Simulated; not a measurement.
Run report: WC, single-point calculation

WC (Fm-3m, 2 atoms in the cell), computed with DFT, PBE, PAW with the program's default frozen-core files, scalar-relativistic, no spin polarisation.

Its volume is 0.78 times that of the source entry. It belongs to a series of runs on one base structure; here: volume scaled by 0.78, to set the pressure. Figures and captions count atoms from 1; the log counts them from 0 in places.

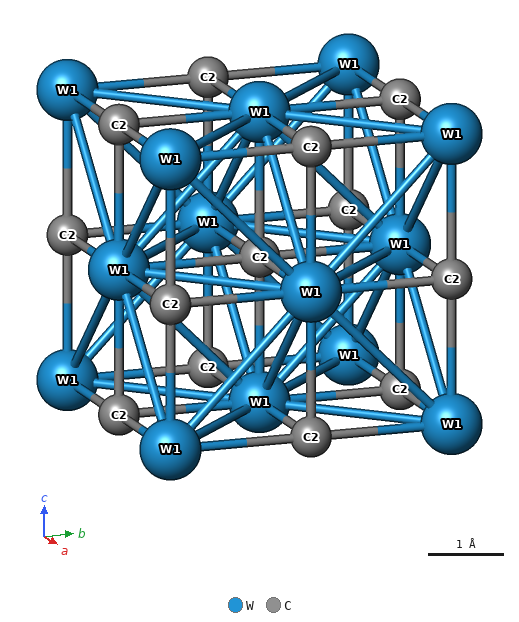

Fig. 1: The input geometry (ball-and-stick view of the cell 4 times as large as that of the calculation, set on its symmetry axes, seen slightly off an axis; atoms are numbered from 1 in the order of the input). Near neighbours in the crystal (not all of them lie inside the picture): W has 6 C at 2.02 Å and 12 W at 2.85 Å; C has 6 W at 2.02 Å.

### Input file
```yaml
crystal:
  lattice:
    - [0.0, 2.016076882, 2.016076882]
    - [2.016076882, 0.0, 2.016076882]
    - [2.016076882, 2.016076882, 0.0]
  atoms:
    - { symbol: W, position: [0.0, 0.0, 0.0] }
    - { symbol: C, position: [0.5, 0.5, 0.5] }
kpoints:
  mp_grid: { grid: [17, 17, 17] }
scf:
  occupations: { method: fermi_dirac, width: 0.08 }
hamiltonian:
  xc: pbe
  pseudopotentials: { kind: paw }
output:
  forces: true
  stress: true
  eigenvalues: true
  write_density: true
  write_potential: true
  elf: true
  volumetric_format: npy
```

Machine: 1 thread of Intel Xeon @ 2.50GHz (Skylake/Cascade Lake), 32 GiB of memory available, shared host.

Launch command:
```bash
dft run input.yaml --threads 1 --pin off --max-ram 3584MiB --backend cpu --events-out ev --progress --plain --runs-dir out
```

### Log
```
Engine: dft, x86_64-unknown-linux-gnu
Pseudopotentials: kind: paw
Pseudopotential: W, paw, valence charge 14, recommended cutoff 420 eV (normal), W.paw
Pseudopotential: C, paw, valence charge 4, recommended cutoff 420 eV (normal), C.paw
Functional definition: PBE
  parameter kappa = 0.804
  parameter beta = 0.06672455060314922
  exchange = pbe_x(kappa = kappa, mu = beta*pi^2/3)
  correlation = pbe_c(beta = beta)
Crystal: 2 atoms, lattice volume = 16.389 Å³
Basis set: ecut = 420 eV, 331 PW (Γ), exchange–correlation on 40×40×40 points (8 copies of the dense FFT grid, shifted against one another)
Bands: 13, of which v1, the nominal top of the filled ones, is band 9 counted from 1 (8 counted from 0)
Symmetry: 48 space group operations
Space group: Fm-3m (ITA 225), of the structure as read, at distance tolerance 2.5e-5 Å
k-points: 165 of 4913
Non-local potential: W, projectors of the file, l = 0: 3, l = 1: 2, l = 2: 2, l = 3: 1
Non-local potential: C, projectors of the file, l = 0: 2, l = 1: 2, l = 2: 1
PAW form: soft (Blöchl's): semilocal exchange-correlation on the pseudo side does not see the compensation charge
PAW one-centre angular grid: W, 590 points (default); XC on 64 Gauss nodes
PAW one-centre angular grid: C, 110 points (default); XC on 64 Gauss nodes
Initial density: superposition of atomic densities (neutral atoms: chi_scale 0, normalization atom), corrected by the library's trained network
Initial wavefunctions: pseudopotential atomic-orbital guess
Functional: x = pbe(κ = 0.804, μ = 0.2195149727645171), c = pbe(β = 0.06672455060314922)
SCF iter   1: F=—  HF=-10633.382555 eV  |F-HF|=—  |Δ(HF+E_count)|=         —  Δρ=5.32e-3  dr2=2.78e-3  ethr=1.77e-3  ⟨swp⟩=5.1  Hψ=25486  notcnv=0  defer=176
automatic band count: the SCF goes on with 17 bands, as 13 were too few: the levels above may hold too much charge
preconditioner: auto → none  [metal: Δε(μ)=0.040 eV  Ē_g=17.933 eV  σ=0.080 eV  W_gap=0.12  n_scr=8 (ndim 8)  ℏωp=29.0 eV  f_vac=0.000  D(μ)=0.79/eV (n_scr^D=8)  sad-step TF]
SCF iter   2: F=—  HF=-10633.382499 eV  |F-HF|=—  |Δ(HF+E_count)|=   5.66e-5  Δρ=3.52e-3  dr2=1.46e-3  ethr=1.55e-5  ⟨swp⟩=1.2  Hψ=4267  notcnv=0  defer=194
SCF iter   3: F=—  HF=-10633.382379 eV  |F-HF|=—  |Δ(HF+E_count)|=   1.20e-4  Δρ=3.49e-4  dr2=4.41e-6  ethr=8.11e-6  ⟨swp⟩=2.1  Hψ=3196  notcnv=0  defer=194
SCF iter   4: F=—  HF=-10633.382382 eV  |F-HF|=—  |Δ(HF+E_count)|=   3.00e-6  Δρ=6.41e-5  dr2=4.25e-7  ethr=2.45e-8  ⟨swp⟩=2.0  Hψ=3933  notcnv=0  defer=194
iter 5 did not close the SCF: its close was put off for the readings that it lacked (scf_convergence_deferred on its scf_iter line)
SCF iter   5: F=-10633.382382 eV  HF=-10633.382382 eV  |F-HF|=2.20e-8  |Δ(HF+E_count)|=   1.14e-7  Δρ=1.43e-5  dr2=3.02e-8  ethr=2.36e-9  ⟨swp⟩=2.8  Hψ=4030  notcnv=0  defer=194
SCF iter   6: F=-10633.382382 eV  HF=-10633.382382 eV  |F-HF|=5.28e-11  |Δ(HF+E_count)|=   6.27e-9  Δρ=1.43e-6  dr2=1.61e-10  ethr=1.68e-10  ⟨swp⟩=10.0  Hψ=15366  notcnv=0
SCF 1 converged in 6 iterations: F = -10633.382382 eV  dr2 = 1.61e-10
  greatest PAW one-centre occupation: 0.999 electrons in one spin orbital (limit 2), on the W atom at site 0 (counted from 0), in its partial waves of l = 0
SCF converged after 6 iterations
Free energy (F): -10633.382382 eV
Harris-Foulkes:  -10633.382382 eV  (|F-HF|=5.28e-11)
Internal energy: -10633.365721 eV  (E = F + TS)
E sigma→0 (E₀):  -10633.374051 eV
Entropy (-TS):   -0.016661 eV (-8.331 meV/atom)
Fermi energy:    28.601987 eV
--- Per-component energies (eV) ---
  E_band       = 47.840149
  E_kinetic    = 567.661792
  E_local      = -473.363564  (includes V_loc(G=0)·N_el)
  E_nonlocal   = 29.121255
  E_hartree    = 184.054031
  E_xc         = -323.761185
  E_vxc        = -309.916293  (∫ρ·V_xc dr)
  E_paw        = -8663.556240  (= ΣΔE_a)
  E_vpaw       = -133.771079  (= ΣTr[D̂ρ^β])
  E_aug_tail   = -0.000045  (compensation charges beyond the density's cutoff)
  E_ewald      = -1953.521765
  E_smearing   = -0.016661  (= −TS)
  E_closure    = 0.000000  (closes the sum)
  Σ components = -10633.382382   (vs F -10633.382382, Δ=0.00e0)
--- Forces (eV/Å), atoms counted from 1 ---
  atom   1  W     -0.00000000     0.00000000    -0.00000000
  atom   2  C      0.00000000    -0.00000000    -0.00000000
  max |Σ_I F_I| component: 7.49e-30 eV/Å
--- Stress (GPa, compression-positive) ---
      154.107278      -0.000000       0.000000
       -0.000000     154.107278       0.000000
        0.000000       0.000000     154.107278
  P = ⅓ Tr σ = 154.1073 GPa (1541.073 kbar)
--- Band table (eV; the first three rows and the last of 165) ---
  k-point 0: bands = ["-46.6551", "-10.5851", "-10.5851", "-10.5851", "10.5878", "24.7735", "24.7735", "24.7735", "27.0390", "27.0390", "27.0390", "27.4075", "27.4075", "37.9182", "38.0912", "56.8276", "56.8276"]
  k-point 1: bands = ["-46.6509", "-10.6400", "-10.5901", "-10.5901", "10.7288", "24.3410", "24.7101", "24.7101", "25.9603", "25.9603", "27.2758", "28.8115", "28.8115", "38.2436", "38.2604", "55.3413", "56.0683"]
  k-point 2: bands = ["-46.6388", "-10.7946", "-10.6043", "-10.6043", "11.1375", "23.4053", "24.0076", "24.0076", "25.7136", "25.7136", "27.6873", "30.5374", "30.5374", "38.7070", "39.1687", "52.9370", "54.2306"]
  k-point 164: bands = ["-46.4870", "-11.5544", "-11.4656", "-11.1049", "14.1882", "20.5297", "21.2615", "21.5449", "28.9192", "29.5153", "32.1536", "34.0467", "36.4045", "43.5392", "44.2324", "44.4212", "48.6789"]
```

### File rho_z.tsv
```
# z_ang	rho[e/angstrom^3]
# format = dft-planar-average/11
# lattice	0.000000000	2.016076882	2.016076882
# lattice	2.016076882	0.000000000	2.016076882
# lattice	2.016076882	2.016076882	0.000000000
# sites	2
# site	74	0.000000000	0.000000000	0.000000000
# site	6	2.016076882	2.016076882	2.016076882
0.000000	1.548797e0
0.142558	1.533125e0
0.285116	1.474739e0
0.427674	1.357954e0
0.570233	1.193712e0
0.712791	1.022820e0
0.855349	8.883722e-1
0.997907	8.092266e-1
1.140465	7.764555e-1
1.283023	7.683781e-1
1.425582	7.676515e-1
1.568140	7.683781e-1
1.710698	7.764555e-1
1.853256	8.092266e-1
1.995814	8.883722e-1
2.138372	1.022820e0
2.280931	1.193712e0
2.423489	1.357954e0
2.566047	1.474739e0
2.708605	1.533125e0
```

### File v_z.tsv
```
# z_ang	v_es[eV]	v_tot[eV]
# format = dft-planar-average/11
# xc	pbe
# density_cutoff_ev	1680
# datasets	W=:simpson_from_first_knot:soft	C=:simpson_from_first_knot:soft
# lattice	0.000000000	2.016076882	2.016076882
# lattice	2.016076882	0.000000000	2.016076882
# lattice	2.016076882	2.016076882	0.000000000
# sites	2
# site	74	0.000000000	0.000000000	0.000000000
# site	6	2.016076882	2.016076882	2.016076882
0.000000	4.378461e0	-1.253431e1
0.142558	4.789330e0	-1.203243e1
0.285116	5.972538e0	-1.057622e1
0.427674	7.766826e0	-8.352256e0
0.570233	9.890617e0	-5.704657e0
0.712791	1.182674e1	-3.234362e0
0.855349	1.316520e1	-1.444968e0
0.997907	1.386537e1	-4.399800e-1
1.140465	1.398864e1	-1.663140e-1
1.283023	1.373692e1	-3.843635e-1
1.425582	1.355916e1	-5.669129e-1
1.568140	1.373692e1	-3.843635e-1
1.710698	1.398864e1	-1.663140e-1
1.853256	1.386537e1	-4.399800e-1
1.995814	1.316520e1	-1.444968e0
2.138372	1.182674e1	-3.234362e0
2.280931	9.890617e0	-5.704657e0
2.423489	7.766826e0	-8.352256e0
2.566047	5.972538e0	-1.057622e1
2.708605	4.789330e0	-1.203243e1
```

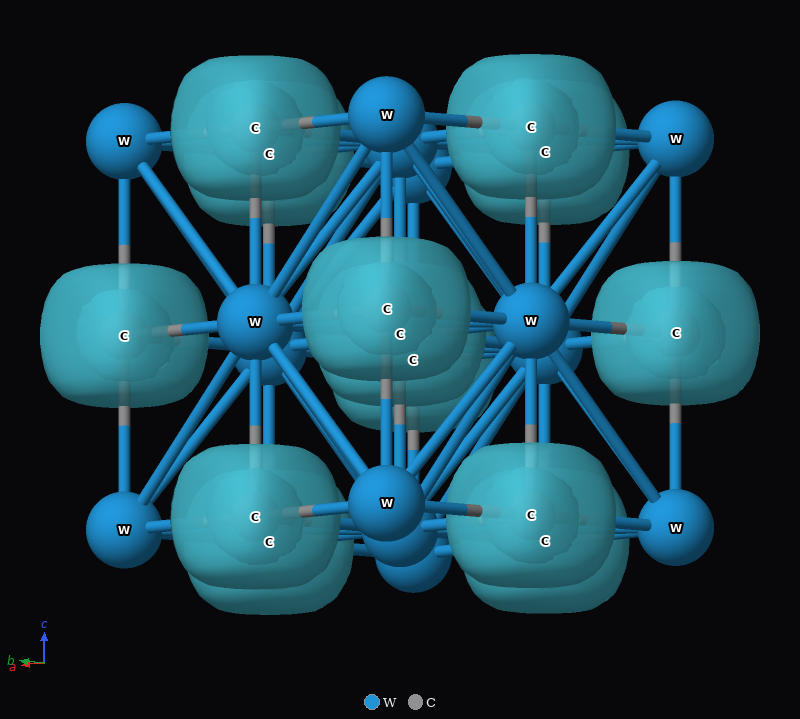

Fig. 2: Isosurface of the electron localisation function at 0.65 (cyan), seen at an oblique angle. Core shells and regions of very low density are left out. Sticks mark near contacts. The outline is the cell set on symmetry axes. Values along the shortest contacts: W–C (2.02 Å): the ELF peaks at about 0.75 in the valence shell of C, 0.6 Å from its nucleus, and drops to about 0.25 between the two atoms. W–W (2.85 Å): the ELF is about 0.30 at the midpoint; no localised pair between them. The fields are those of the smooth PAW valence density.

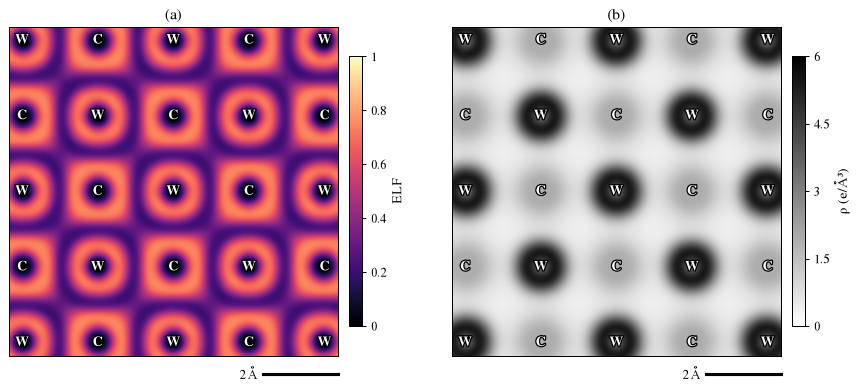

Fig. 3: (a) ELF; (b) valence charge density (pseudo) on the (001) plane of the conventional cell. W–C (2.02 Å): ρ at the midpoint is about 0.92 e/Å³; the ELF peaks at about 0.75 in the valence shell of C, 0.6 Å from its nucleus, and drops to about 0.25 between the two atoms. W–W (2.85 Å): ρ at the midpoint is about 0.41 e/Å³; the ELF is about 0.30 at the midpoint (no localised pair between them). Away from the nuclei the density in this plane falls to 0.4 e/Å³ at its lowest. The strong features right at W lie inside the PAW spheres (semicore, d or f shells) and say nothing about bonding.

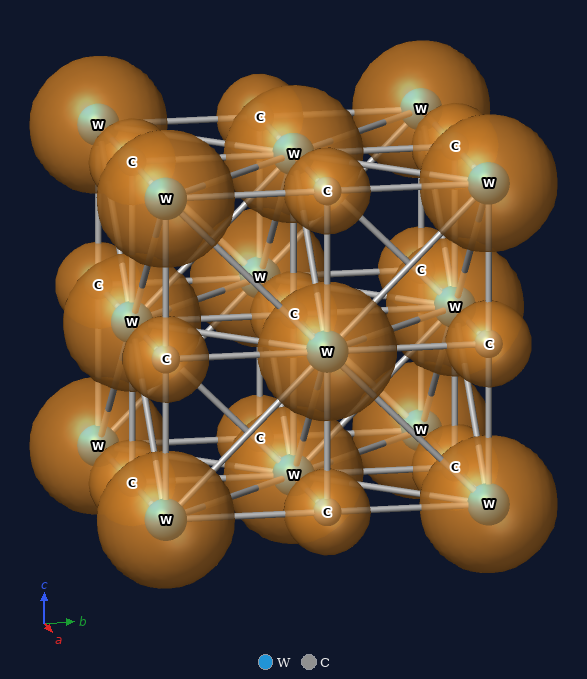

Fig. 4: Isosurface of the valence charge density (pseudo) at 1.5 e/Å³ (orange), seen slightly off an axis. Sticks mark near contacts. The outline is the cell set on symmetry axes. At this value the density breaks into separate islands; it holds about 50 % of the electrons treated as valence (semicore included). It is pinched off along the W–C (2.02 Å) and W–W (2.85 Å) contacts. On the grid the lowest density along these lines, outside the cores, is 0.86 e/Å³ (W–C, 2.02 Å) and 0.41 e/Å³ (W–W, 2.85 Å).

### Results in brief

- outcome: converged
- space group (tolerance 0.01 Å): Fm-3m (225)
- electrons treated: 18
- free energy: −10633.3824 eV
- Fermi energy: 28.602 eV
- pressure: 154.11 GPa
- largest force (length of the vector): under 0.001 eV/Å
- wall time: 4.5 s
- peak memory: 0.39 GiB

### Remarks

Spin–orbit coupling is left out, which matters for W. The cell is under a pressure of 154 GPa at this level, so it is not at its equilibrium volume.
